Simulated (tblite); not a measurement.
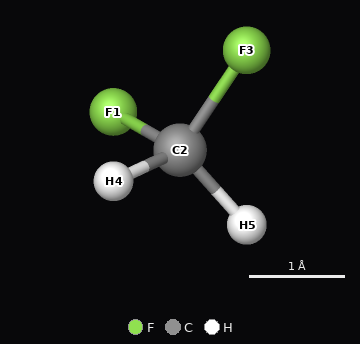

Figure 1. The starting structure (ball-and-stick view, seen at a tilt; atoms are numbered from 1 in the order of the input). Bond lengths as drawn: C–F 1.34 Å and C–H 1.10 Å.

CH₂F₂: molecular dynamics

CH₂F₂ (Methane, difluoro-), computed with GFN2-xTB Langevin dynamics, gas phase (tblite 0.8.0).

### Log
```
t/fs     T/K   E - E0/eV
     0.0    508.7    -0.0000
   525.0    675.0     0.2506
  1050.0    571.0     0.1441
  1575.0    382.2     0.2320
  2100.0    456.5     0.1263
  2625.0    491.2     0.1566
  3150.0    887.7     0.2791
  3675.0    313.2     0.1889
  4200.0    300.5     0.1922
  4725.0    451.9     0.2378
  5250.0    263.9     0.1530
  5775.0    487.7     0.1819
  6300.0    271.7     0.1493
  6825.0    563.6     0.1761
  7350.0    528.9     0.0866
  7875.0    290.5     0.0719
  8400.0    513.5     0.1120
  8925.0    520.6     0.2257
  9450.0    597.6     0.1494
  9975.0    700.7     0.2106
 10500.0    519.7     0.3549
 11025.0    434.6     0.0929
 11550.0    593.2     0.4059
 12075.0    280.7     0.0598
 12600.0    237.6     0.2180
```

### Trajectory as extended XYZ (Å, eV, eV/Å), 18 of the 25 frames kept, from step=0 to step=8400
```
5
Properties=species:S:1:pos:R:3:forces:R:3 step=0 time_fs=0.0 energy=-343.33297 temperature=508.7
F    -0.9719    0.8543   -0.1238    0.0030  -0.0020   0.0010
C    -0.0033   -0.0700   -0.0045   -0.0030  -0.0010  -0.0010
F     1.1844    0.5545   -0.0821   -0.0010   0.0000   0.0000
H    -0.0888   -0.5479    0.9811    0.0010   0.0010  -0.0020
H    -0.0859   -0.7796   -0.8394    0.0000   0.0010   0.0020
5
Properties=species:S:1:pos:R:3:forces:R:3 step=350 time_fs=525.0 energy=-343.08234 temperature=675.0
F    -1.8770    2.4401    0.0456   -0.7970  -0.4280   0.2290
C    -1.6645    1.4798   -0.8834   -0.7370   0.5130  -0.5950
F    -0.3365    1.5424   -1.0166    0.3320  -0.9580  -0.3350
H    -2.0687    0.4326   -0.5351    0.8520   1.7880  -0.5260
H    -2.1154    1.8928   -1.8714    0.3500  -0.9140   1.2260
5
Properties=species:S:1:pos:R:3:forces:R:3 step=1050 time_fs=1575.0 energy=-343.10093 temperature=382.2
F    -2.4822    1.2110    1.0705   -1.5740   1.1080  -2.2080
C    -1.7696    0.4851    1.8578   -0.3780  -2.5630   0.9330
F    -0.5408    0.4246    1.3946    1.3840   0.3810  -0.0670
H    -1.9120    0.9576    2.8021    0.7730   0.2400   1.4500
H    -2.1093   -0.5998    1.8883   -0.2050   0.8340  -0.1080
5
Properties=species:S:1:pos:R:3:forces:R:3 step=1400 time_fs=2100.0 energy=-343.20664 temperature=456.5
F    -3.0316    0.7414    2.9548   -0.5010  -0.6490  -0.5320
C    -1.7250    0.4418    2.9248    0.6310   0.5930   1.2450
F    -1.3213   -0.1832    1.7996   -0.5100   0.4880   0.3770
H    -1.2776    1.4631    3.0559    0.5090  -0.7760  -0.4120
H    -1.5000   -0.2202    3.8093   -0.1300   0.3430  -0.6780
5
Properties=species:S:1:pos:R:3:forces:R:3 step=2100 time_fs=3150.0 energy=-343.05391 temperature=887.7
F    -3.3526    0.7782    1.9302   -0.2940   0.3190   0.9850
C    -3.5195   -0.0033    0.8603    0.9470  -1.1690   0.7540
F    -4.6708    0.3153    0.2915   -0.6860  -0.3280  -0.0850
H    -2.7224    0.3759    0.2000    0.1390  -0.9610  -0.3620
H    -3.4912   -1.1364    1.2841   -0.1060   2.1400  -1.2910
5
Properties=species:S:1:pos:R:3:forces:R:3 step=2450 time_fs=3675.0 energy=-343.14403 temperature=313.2
F    -4.2056   -0.5903    3.9008    1.0540   0.5920  -1.0460
C    -3.3379   -0.2367    2.8944   -0.1720   1.0540  -0.5350
F    -2.7630   -1.3178    2.3870    0.0230  -0.8980  -0.0620
H    -3.8262    0.3044    2.0419   -0.5680  -0.5470   0.6050
H    -2.5004    0.4388    3.1554   -0.3370  -0.2020   1.0370
5
Properties=species:S:1:pos:R:3:forces:R:3 step=2800 time_fs=4200.0 energy=-343.14078 temperature=300.5
F    -4.0993   -0.3366    2.3295   -0.2380   0.7050  -0.3740
C    -3.0032    0.1442    2.9345    0.3130   1.1390  -0.7880
F    -2.0152    0.3288    1.9642   -1.1160  -0.3770   1.3210
H    -3.1576    1.1336    3.4699   -0.1570  -0.7660  -0.8610
H    -2.8017   -0.6246    3.6413    1.1980  -0.7010   0.7010
5
Properties=species:S:1:pos:R:3:forces:R:3 step=3500 time_fs=5250.0 energy=-343.18001 temperature=263.9
F    -3.3509   -1.6102    2.5755   -0.3850  -0.8240  -0.8210
C    -2.2099   -1.0079    2.8274    1.0470   0.4050   0.6110
F    -2.3410   -0.6304    4.1185    0.4020   0.5760   0.0180
H    -1.2787   -1.6033    2.7677   -0.5750  -0.6880   0.0250
H    -2.0371   -0.1727    2.1414   -0.4900   0.5320   0.1680
5
Properties=species:S:1:pos:R:3:forces:R:3 step=3850 time_fs=5775.0 energy=-343.15110 temperature=487.7
F    -4.3722   -1.2827    1.8381   -0.2360   0.1020   0.7560
C    -4.7047   -0.9439    3.1458   -0.3650  -0.2910  -1.7850
F    -3.5965   -1.2153    3.8620   -1.1250   0.1700   0.0450
H    -4.9583    0.1320    3.0744    0.4320  -0.1620   0.5310
H    -5.6561   -1.5305    3.3489    1.2950   0.1810   0.4530
5
Properties=species:S:1:pos:R:3:forces:R:3 step=4550 time_fs=6825.0 energy=-343.15690 temperature=563.6
F    -5.1471    0.0607    2.9519   -0.2660   0.7470   0.5220
C    -6.2183   -0.4987    2.3355    0.5840  -0.4020   2.0640
F    -5.6704   -1.0094    1.2738    0.0350  -1.3820  -1.5990
H    -6.6027   -1.2501    3.0963    0.1310   0.2930  -1.0380
H    -6.9503    0.2235    2.0328   -0.4840   0.7450   0.0510
5
Properties=species:S:1:pos:R:3:forces:R:3 step=4900 time_fs=7350.0 energy=-343.24632 temperature=528.9
F    -5.6364    0.4152    3.7252   -0.3680  -0.2350   0.0570
C    -5.7032   -0.4244    2.6590    0.2680   2.2920  -0.1320
F    -5.0758    0.2648    1.6687   -0.2210  -0.3170  -0.1480
H    -5.0967   -1.2512    2.8969    0.4870  -1.4800   0.1880
H    -6.7433   -0.5604    2.3724   -0.1670  -0.2600   0.0340
5
Properties=species:S:1:pos:R:3:forces:R:3 step=5600 time_fs=8400.0 energy=-343.22095 temperature=513.5
F    -6.8164   -0.2025    0.7220    0.8940  -0.7540   0.6830
C    -5.8064   -0.8276    1.4009    0.5080   0.9600   0.4060
F    -5.5367   -0.0790    2.5518   -0.2880  -0.8270  -1.4530
H    -6.0459   -1.8469    1.7210   -0.5600   0.1440   0.0170
H    -4.8846   -0.8811    0.7643   -0.5540   0.4760   0.3470
5
Properties=species:S:1:pos:R:3:forces:R:3 step=5950 time_fs=8925.0 energy=-343.10727 temperature=520.6
F    -8.3769   -0.8747    1.9363    0.6250  -0.8040  -0.0850
C    -7.6993   -2.0528    2.1758    1.3920   2.4410   0.1700
F    -6.3392   -1.8351    1.8519   -1.5980  -0.0110   0.8730
H    -7.8405   -2.1919    3.2688    0.4040  -0.5480  -0.6420
H    -7.9764   -2.7511    1.4314   -0.8230  -1.0790  -0.3160
5
Properties=species:S:1:pos:R:3:forces:R:3 step=6300 time_fs=9450.0 energy=-343.18356 temperature=597.6
F    -7.2744   -0.5619    1.2111   -0.1230  -0.7590   0.6520
C    -7.7214   -1.2604    2.3050   -1.7910   1.2550  -1.1290
F    -8.6419   -2.1677    1.9201   -0.3350   0.0110  -0.5520
H    -6.9859   -1.8678    2.7358    1.6730  -0.2380   0.8600
H    -8.2857   -0.5220    2.9152    0.5770  -0.2700   0.1700
5
Properties=species:S:1:pos:R:3:forces:R:3 step=7000 time_fs=10500.0 energy=-342.97807 temperature=519.7
F    -7.8517   -0.1156    0.9632    0.6350  -2.5780   1.7840
C    -8.3264    0.9870    0.5393   -1.8570   0.5110  -3.6970
F    -7.3450    1.8054    0.3576    2.3870   2.1800   0.1530
H    -8.6817    0.8074   -0.5226   -0.3740  -0.1830   0.4280
H    -9.1001    1.4838    1.0683   -0.7900   0.0690   1.3310
5
Properties=species:S:1:pos:R:3:forces:R:3 step=7350 time_fs=11025.0 energy=-343.24003 temperature=434.6
F    -7.4323    0.9426   -0.7447   -0.3660  -0.1410   0.0970
C    -8.2000    1.8668   -0.1058    1.1010  -0.6200   0.0610
F    -7.3363    2.8994    0.0869   -0.8060  -0.2860   0.4900
H    -8.9739    2.1728   -0.8001   -0.3840   0.2120  -0.0780
H    -8.5802    1.3708    0.8360    0.4550   0.8350  -0.5690
5
Properties=species:S:1:pos:R:3:forces:R:3 step=8050 time_fs=12075.0 energy=-343.27319 temperature=280.7
F    -5.4502    1.3226    0.7807    0.0860   0.1430   0.0740
C    -4.2306    1.7224    1.1820    1.0460  -1.6440  -0.8740
F    -3.7384    2.5857    0.2736   -0.2070   0.1110   0.2390
H    -4.2858    2.1587    2.1643   -0.0810   0.4350   0.4300
H    -3.5302    0.8038    1.1571   -0.8430   0.9560   0.1300
5
Properties=species:S:1:pos:R:3:forces:R:3 step=8400 time_fs=12600.0 energy=-343.11501 temperature=237.6
F    -5.3486    1.0943    0.3942   -1.1100   0.9040  -0.0490
C    -4.0606    1.4486    0.4400    0.1970   0.0320  -0.2940
F    -3.7904    2.7556    0.0746   -0.6900  -1.4430   0.0390
H    -3.7881    1.3492    1.4860    0.5630  -0.0680   0.2620
H    -3.6633    0.6993   -0.2618    1.0400   0.5760   0.0420
```

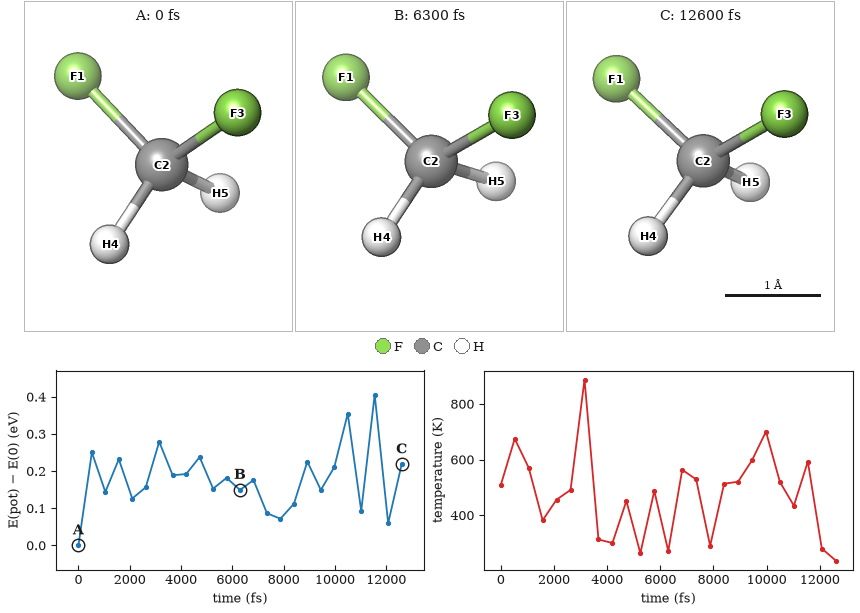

Figure 2. Frames of the molecular dynamics (ball-and-stick, seen at a tilt) above the curves, on which the letters mark them. The trajectory kept here has 25 frames over 12600 fs. The temperature starts at 509 K, ranges from 238 to 888 K and averages 466 K over the second half. The potential energy ends 0.218 eV above its first value. After an unweighted best fit of the last frame on the first, the root-mean-square displacement is 0.09 Å.

This output came from the following input.

### The input
```
{"job": {"dt": 1.5, "steps": 8000, "equilibration": 400, "friction": 0.005, "h_mass": 4.0, "temperature": 450, "xc": "GFN2-xTB", "basis": "xTB", "kind": "md"}, "charge": 0, "multiplicity": 1}
F     -0.971938     0.854320    -0.123808
C     -0.003262    -0.070002    -0.004535
F      1.184388     0.554531    -0.082148
H     -0.088846    -0.547881     0.981137
H     -0.085853    -0.779558    -0.839386
```

The first line tells a small driver script what to run in tblite; the rest is the geometry in Å.

Run as:
```bash
OMP_NUM_THREADS=1 python <driver script> task.json out
```

### Key numbers

```json
{"quantity": "outcome", "value": "finished"}
{"quantity": "mean temperature over the second half", "value": "466 K"}
{"quantity": "trajectory", "value": "25 frames kept, 12600 fs"}
{"quantity": "hardware", "value": "1 CPU thread, shared host"}
{"quantity": "wall time", "value": "17 s"}
{"quantity": "peak memory", "value": "0.3 GiB"}
```

Hardware: one thread of Arm Neoverse V1. The machine was shared with other jobs.
